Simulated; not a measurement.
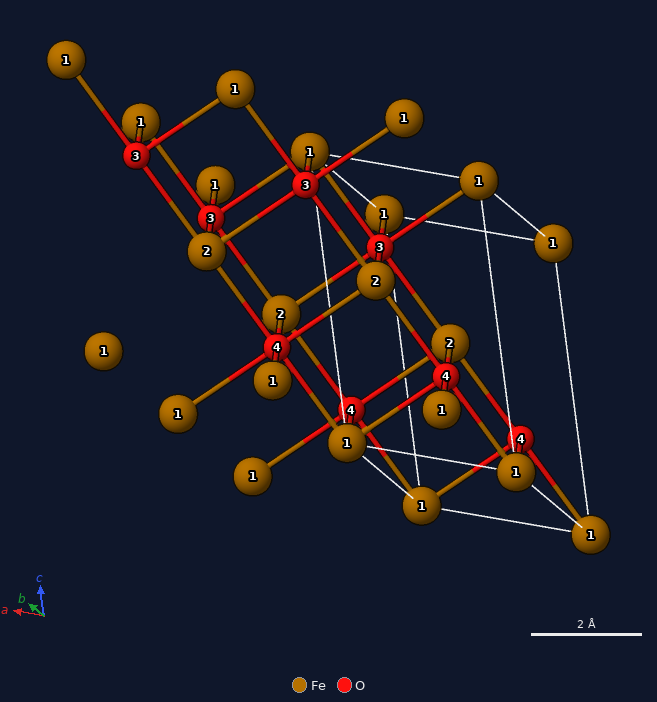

*The structure (ball-and-stick view of the reduced cell, repeated 2 × 2 × 1, seen at an oblique angle; atoms are numbered from 1 in the order of the input).*

## Single-point calculation, with input and output: FeO

- system: FeO (Fm-3m, 4 atoms in the cell)
- method: DFT with PBEsol, PAW plane waves, spin-polarised

The structure is a generated one, with these elements put on the sites of a known structure type; it need not be a known phase. Figures and captions count atoms from 1; the log counts them from 0 in places.

**Input**
```yaml
crystal:
  lattice:
    - [4.44433999, 2.22217, 2.22217]
    - [2.22217, 4.44433999, 2.22217]
    - [2.22217, 2.22217, 4.44433999]
  atoms:
    - { symbol: Fe, position: [0.0, 0.0, 0.0], spin: 3.5 }
    - { symbol: Fe, position: [0.5, 0.5, 0.5], spin: 3.5 }
    - { symbol: O, position: [0.25, 0.25, 0.25], spin: 0.3 }
    - { symbol: O, position: [0.75, 0.75, 0.75], spin: 0.3 }
kpoints:
  mp_grid: { grid: [7, 7, 7], shift: [0, 0, 0] }
magnetization:
  spin_polarized: true
scf:
  occupations: { method: fermi_dirac, width: 0.0137 }
hamiltonian:
  pseudopotentials: { kind: paw }
  xc: pbesol
basis:
  ecutwfc: 420
output:
  forces: true
  stress: true
  eigenvalues: true
```

Run on 1 thread of Intel Xeon (Granite Rapids), 128 GiB of memory available, shared host.

Launch command:
```bash
dft run input.yaml --threads 1 --pin off --max-ram 2560MiB --backend cpu --events-out ev --progress --plain --runs-dir out
```

**What the program printed**
```
basis.fft_grid_basis auto: the FFT boxes are laid along the combinations [[1, 0, -1], [0, 1, -1], [0, 0, 1]] of the cell's own vectors, 3.143, 3.143 and 5.443 Å long. The dense box has 24×24×40 points. Along the cell's own vectors, as sized, it would have 40×40×40, 2.78 times as many. Of the 24 symmetry operations that the crystal satisfies within crystal.symmetry.tolerance (time reversal apart; of a slab, those that keep its plane) the dense box along the cell's own vectors carries 24, and the one as laid loses 16 of those. basis.fft_grid_basis: typed keeps the cell's own vectors: state it where this run's energies or levels are differenced outside the engine with another run's, or held beside a run that keeps those vectors.
Engine: dft, x86_64-unknown-linux-gnu
Pseudopotentials: kind: paw
Pseudopotential: Fe, paw, valence charge 16, recommended cutoff 420 eV (normal), Fe.paw
Pseudopotential: O, paw, valence charge 6, recommended cutoff 420 eV (normal), O.paw
Functional definition: PBEsol
  exchange = pbesol_x
  correlation = pbesol_c
Crystal: 4 atoms, lattice volume = 43.893 Å³
Basis set: ecut = 420 eV, 845 PW (Γ), FFT grids on a1−a3, a2−a3, a3, exchange–correlation on 48×48×80 points (8 copies of the dense FFT grid, shifted against one another)
Bands: 31, of which v1, the nominal top of the filled ones, is band 22 counted from 1 (21 counted from 0)
Symmetry: 24 space group operations
Space group: Fm-3m (ITA 225), of the structure as read, at distance tolerance 3.5e-5 Å
Magnetic group: BNS 225.116 (UNI 1618), of the structure as read, at distance tolerance 3.5e-5 Å
k-points: 44 of 343
Non-local potential: Fe, projectors of the file, l = 0: 3, l = 1: 2, l = 2: 3, l = 3: 1
Non-local potential: O, projectors of the file, l = 0: 2, l = 1: 2, l = 2: 1
PAW form: soft (Blöchl's): semilocal exchange-correlation on the pseudo side does not see the compensation charge
PAW frozen core: Fe, regenerated for the run's functional, and the local potential with it (the file was generated under x = pbe(κ = 0.804, μ = 0.2195149727645171), c = pbe(β = 0.06672455060314922))
PAW frozen core: O, regenerated for the run's functional, and the local potential with it (the file was generated under x = pbe(κ = 0.804, μ = 0.2195149727645171), c = pbe(β = 0.06672455060314922))
PAW one-centre angular grid: Fe, 590 points (default); XC on 64 Gauss nodes
PAW one-centre angular grid: O, 110 points (default); XC on 64 Gauss nodes
Initial density: superposition of atomic densities (chi_scale 0.1, normalization cell, long waves kept (reshape's long-wave potential 0.00 eV rms))
Starting moments: Σ|m| = 7.6 μB on 4 of 4 sites
Initial wavefunctions: pseudopotential atomic-orbital guess
Functional: x = pbesol(κ = 0.804, μ = 0.12345679012345678), c = pbesol(β = 0.046)
SCF iter   1: F=—  HF=-10016.927847 eV  |F-HF|=—  |Δ(HF+E_count)|=         —  Δρ=1.06e-1 (↑1.06e-1 ↓8.30e-2)  dr2=1.28e1  dr2_m=2.90e-1  M=7.404 μB ∫|m|=7.405 μB  β_m=0.30  ethr=3.10e-3  ⟨swp⟩=5.0  Hψ=9598  notcnv=0
Mixer restart at iter 1: flushing history
preconditioner: auto → Kerker (q_TF=auto, 2.729 Å⁻¹)  [metal: Δε(μ)=0.002 eV  Ē_g=10.143 eV  σ=0.014 eV  W_gap=0.04  n_scr=16 (ndim 8)  ℏωp=29.7 eV  f_vac=0.000  D(μ)=8.19/eV (n_scr^D=140)]
spin=Collinear: Kerker preconditioning applied to the charge; magnetization (m = ρ↑ − ρ↓) channel mixes plain (no charge-response kernel on spin).
SCF iter   2: F=—  HF=-10015.601487 eV  |F-HF|=—  |Δ(HF+E_count)|=    1.33e0  Δρ=5.70e-2 (↑5.70e-2 ↓3.91e-2)  dr2=2.21e0  dr2_m=4.62e-1  M=7.961 μB ∫|m|=7.964 μB  β_m=0.40  ethr=3.10e-3  ⟨swp⟩=3.1  Hψ=6264  notcnv=0  defer=225
SCF iter   3: F=—  HF=-10016.114203 eV  |F-HF|=—  |Δ(HF+E_count)|=   5.13e-1  Δρ=2.26e-2 (↑2.26e-2 ↓2.22e-2)  dr2=1.41e-1  dr2_m=1.39e-1  M=8.017 μB ∫|m|=8.026 μB  β_m=0.58  ethr=3.10e-3  ⟨swp⟩=2.3  Hψ=4509  notcnv=0  defer=213
SCF iter   4: F=—  HF=-10017.085249 eV  |F-HF|=—  |Δ(HF+E_count)|=   9.71e-1  Δρ=1.72e-2 (↑8.38e-3 ↓1.72e-2)  dr2=1.38e-1  dr2_m=3.17e-2  M=8.017 μB ∫|m|=8.034 μB  β_m=0.79  ethr=3.21e-4  ⟨swp⟩=2.4  Hψ=5145  notcnv=0  defer=212
SCF iter   5: F=—  HF=-10017.268956 eV  |F-HF|=—  |Δ(HF+E_count)|=   1.84e-1  Δρ=5.82e-3 (↑2.97e-3 ↓5.82e-3)  dr2=2.21e-2  dr2_m=3.38e-3  M=8.017 μB ∫|m|=8.038 μB  β_m=0.90  ethr=3.15e-4  ⟨swp⟩=2.6  Hψ=4643  notcnv=0  defer=212
SCF iter   6: F=—  HF=-10017.264873 eV  |F-HF|=—  |Δ(HF+E_count)|=   4.08e-3  Δρ=2.07e-3 (↑2.07e-3 ↓1.02e-3)  dr2=1.06e-3  dr2_m=6.96e-4  M=8.017 μB ∫|m|=8.038 μB  β_m=0.95  ethr=5.01e-5  ⟨swp⟩=2.0  Hψ=4369  notcnv=0  defer=216
SCF iter   7: F=—  HF=-10017.264337 eV  |F-HF|=—  |Δ(HF+E_count)|=   5.35e-4  Δρ=9.46e-4 (↑6.81e-4 ↓9.46e-4)  dr2=5.55e-4  dr2_m=1.04e-4  M=8.017 μB ∫|m|=8.038 μB  β_m=0.89  ethr=2.42e-6  ⟨swp⟩=2.0  Hψ=4667  notcnv=0  defer=216
SCF iter   8: F=—  HF=-10017.264746 eV  |F-HF|=—  |Δ(HF+E_count)|=   4.09e-4  Δρ=9.29e-5 (↑9.29e-5 ↓8.92e-5)  dr2=8.00e-6  dr2_m=5.08e-7  M=8.017 μB ∫|m|=8.038 μB  β_m=0.94  ethr=1.26e-6  ⟨swp⟩=2.0  Hψ=4525  notcnv=0  defer=216
SCF iter   9: F=—  HF=-10017.264756 eV  |F-HF|=—  |Δ(HF+E_count)|=   9.82e-6  Δρ=6.11e-5 (↑3.09e-5 ↓6.11e-5)  dr2=1.90e-6  dr2_m=5.57e-7  M=8.017 μB ∫|m|=8.038 μB  β_m=0.97  ethr=1.82e-8  ⟨swp⟩=2.0  Hψ=3960  notcnv=0  defer=216
SCF iter  10: F=—  HF=-10017.264757 eV  |F-HF|=—  |Δ(HF+E_count)|=   6.50e-7  Δρ=8.30e-6 (↑8.30e-6 ↓5.80e-6)  dr2=7.19e-8  dr2_m=1.91e-9  M=8.017 μB ∫|m|=8.038 μB  β_m=0.99  ethr=4.32e-9  ⟨swp⟩=2.0  Hψ=3780  notcnv=0  defer=216
SCF iter  11: F=-10017.264757 eV  HF=-10017.264757 eV  |F-HF|=8.04e-9  |Δ(HF+E_count)|=   7.80e-9  Δρ=4.05e-6 (↑1.75e-6 ↓4.05e-6)  dr2=9.54e-9  dr2_m=1.10e-9  M=8.017 μB ∫|m|=8.038 μB  ethr=1.63e-10  ⟨swp⟩=6.9  Hψ=10729  notcnv=0
SCF 1 converged in 11 iterations: F = -10017.264757 eV  dr2 = 9.54e-9
  greatest PAW one-centre occupation: 1.005 electrons in one spin orbital (limit 2), on the Fe atom at site 1 (counted from 0), in its partial waves of l = 1
```

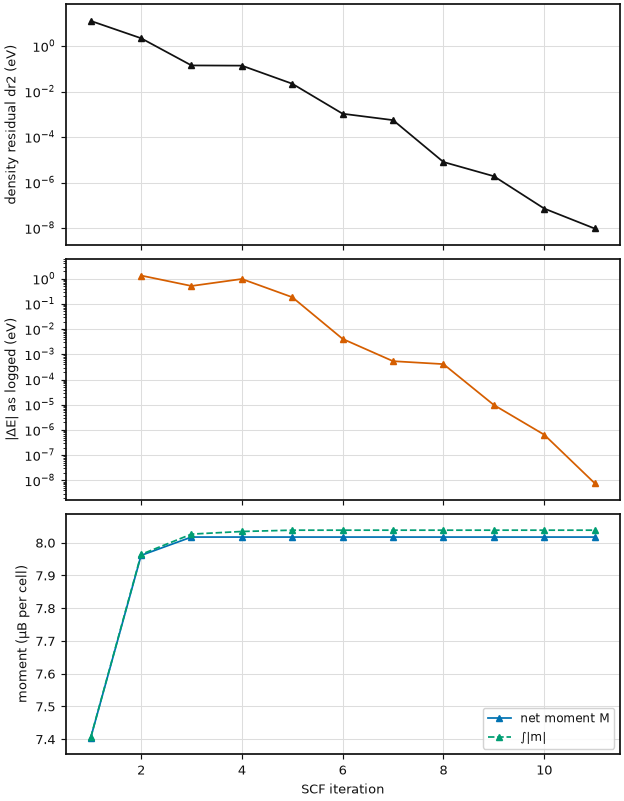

*Convergence of the self-consistent field: density residual dr2, size of the energy change and magnetic moment against the SCF iteration.*

The residual falls at every step. The net moment goes from 7.4 to 8.0 μB per cell.

```
WARN: an SCF from ferrimagnetic starting moments (-3.66, 3.66, 0.30, 0.30 Bohr magnetons, atom by atom) was not made, by what the run has read of turns of its moments that order reads lower: the deck asks for what bars it, or types moments that do (magnetization.spin_polarized, in the input reference, names some of the keys), or the run goes by scf.lower_state_search: light, the default, which as a rule tries one only behind a close that has lost an order of both signs, or on which an open d or half-filled 4f shell of a PAW file has lost a moment that was set nearer to Hund's than to what is left; or, under a Hubbard U, one that names an f shell that the input leaves bare beside given moments, or a larger moment for a shell of low spin that is given one. standard, with a start from the atoms, tries one behind each close (in a relaxation, ahead of its steps or at their end). To set out from that order, type those moments (crystal.atoms[].spin; where shells were raised to Hund's moment, beside crystal.symmetry.detect: false) under scf.lower_state_search: light. The bands of the close that named these starting moments, or of the one ahead of a search that led to it (under cold or Methfessel-Paxton smearing those of the Gaussian ahead of it) read a cost of -46.87 meV for the turn to them, carried on from a small turn (-46.87 by the pairs of d shells alone)
SCF converged after 11 iterations
Magnetization: 8.0175 μB (26.0087 up, 17.9913 down)
Absolute magnetization: 8.0383 μB (∫|ρ↑−ρ↓|, with the PAW one-centre terms)
Spin contamination: 0.0235 ħ² per cell (⟨S²⟩ above its minimum at these occupations)
Per-site moments (μB) at R_I (Å): [(3.486203156009373, 0.9166451219062498), (3.486203156009373, 0.9166451219062498), (0.30767276292162626, 0.9166451219062498), (0.30767276292162643, 0.9166451219062498)]
Free energy (F): -10017.264757 eV
Harris-Foulkes:  -10017.264757 eV  (|F-HF|=8.04e-9)
Internal energy: -10017.262459 eV  (E = F + TS)
E sigma→0 (E₀):  -10017.263608 eV
Entropy (-TS):   -0.002298 eV (-0.574 meV/atom)
Fermi energy:    12.810288 eV
--- Per-component energies (eV) ---
  E_band       = -603.944466
  E_kinetic    = 1021.491091
  E_local      = -5431.917050  (includes V_loc(G=0)·N_el)
  E_nonlocal   = 561.282979
  E_hartree    = 2200.104518
  E_xc         = -369.500312
  E_vxc        = -476.042374  (∫ρ·V_xc dr)
  E_paw        = -2983.617413  (= ΣΔE_a)
  E_vpaw       = -678.979450  (= ΣTr[D̂ρ^β])
  E_aug_tail   = 0.006495  (compensation charges beyond the density's cutoff)
  E_ewald      = -5015.541746
  E_core_change = 0.428979  (= ΣΔE_core)
  E_smearing   = -0.002298  (= −TS)
  E_closure    = -0.000000  (closes the sum)
  Σ components = -10017.264757   (vs F -10017.264757, Δ=0.00e0)
--- Forces (eV/Å), atoms counted from 1 ---
  atom   1  Fe     0.00000000     0.00000000    -0.00000000
  atom   2  Fe    -0.00000000     0.00000000    -0.00000000
  atom   3  O      0.00000000     0.00000000     0.00000000
  atom   4  O      0.00000000     0.00000000     0.00000000
  max |Σ_I F_I| component: 1.72e-26 eV/Å
--- Stress (GPa, compression-positive) ---
      -20.971144      -0.051925      -0.051925
       -0.051925     -20.971144      -0.051925
       -0.051925      -0.051925     -20.971144
  P = ⅓ Tr σ = -20.9711 GPa (-209.711 kbar)
--- Band table (eV; the first three rows and the last of 88) ---
  k-point 0 ↑: bands = ["-76.8432", "-76.8400", "-43.0388", "-43.0102", "-43.0102", "-43.0053", "-43.0053", "-43.0031", "-7.2375", "-6.2411", "4.6285", "6.5929", "6.5929", "9.0037", "9.0037", "9.0057", "9.1473", "9.1473", "9.2092", "9.2094", "9.2094", "9.6931", "9.6931", "10.2089", "12.1980", "12.1980", "12.2432", "16.4108", "20.2466", "24.4551", "24.4551"]
  k-point 1 ↑: bands = ["-76.8427", "-76.8397", "-43.0363", "-43.0150", "-43.0112", "-43.0107", "-43.0069", "-43.0042", "-7.0833", "-6.2250", "4.9368", "6.5867", "6.6661", "7.5085", "8.2689", "8.3272", "9.0062", "9.1896", "9.5675", "9.6136", "9.6825", "9.9466", "10.1485", "10.3471", "11.4437", "12.0361", "13.5068", "17.4337", "20.0728", "23.0486", "24.8282"]
  k-point 2 ↑: bands = ["-76.8413", "-76.8392", "-43.0298", "-43.0256", "-43.0228", "-43.0134", "-43.0104", "-43.0076", "-6.7132", "-6.1865", "5.6080", "6.0980", "6.4386", "6.8308", "7.4567", "7.6801", "9.0193", "9.4670", "9.4800", "9.7020", "9.8859", "10.1183", "10.4005", "10.5436", "11.0502", "11.6580", "15.6204", "19.2644", "19.6995", "21.1825", "22.9379"]
  k-point 43 ↓: bands = ["-72.7230", "-72.7228", "-38.9939", "-38.9910", "-38.9789", "-38.9759", "-38.9751", "-38.9725", "-6.1858", "-6.1125", "6.8016", "7.0029", "8.4933", "8.5208", "8.6691", "8.8691", "12.0269", "12.6099", "12.7175", "12.9827", "13.0036", "13.0923", "13.5097", "13.6397", "13.9598", "14.8338", "16.6169", "16.6630", "23.3421", "23.8589", "24.9626"]
```

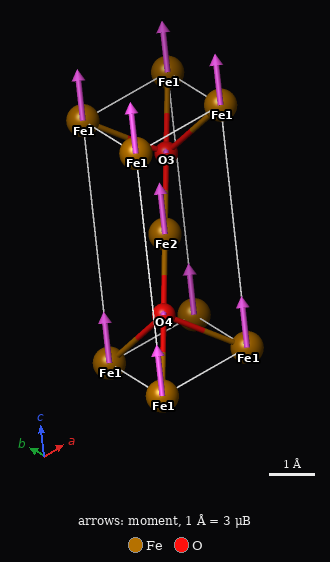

*Magnetic moments of the sites as pink arrows (ball-and-stick view of the reduced cell, seen slightly off an axis; atoms are numbered from 1 in the order of the input); small moments hardly show. The run is collinear, so the axis drawn is arbitrary.*

Site moments: Fe1, Fe2 (3.49 μB); O3, O4 (0.31 μB). They are counted near the atoms and needn't add up to the moment of the cell.

**Results in brief**

```json
{"quantity": "outcome", "value": "converged"}
{"quantity": "space group (tolerance 0.01 Å)", "value": "Fm-3m (225)"}
{"quantity": "electrons treated", "value": "44"}
{"quantity": "free energy", "value": "−10017.2648 eV"}
{"quantity": "Fermi energy", "value": "12.810 eV"}
{"quantity": "net moment of the cell", "value": "8.02 μB"}
{"quantity": "integrated absolute moment", "value": "8.04 μB"}
{"quantity": "pressure", "value": "−20.97 GPa"}
{"quantity": "largest force (length of the vector)", "value": "under 0.001 eV/Å"}
{"quantity": "wall time", "value": "5.5 s"}
{"quantity": "peak memory", "value": "0.52 GiB"}
```

**Notes**

The electronic state found may not be the lowest one. Warnings of the run: another magnetic order may lie lower. The cell is under a tension of 21 GPa at this level, so it is not at its equilibrium volume.
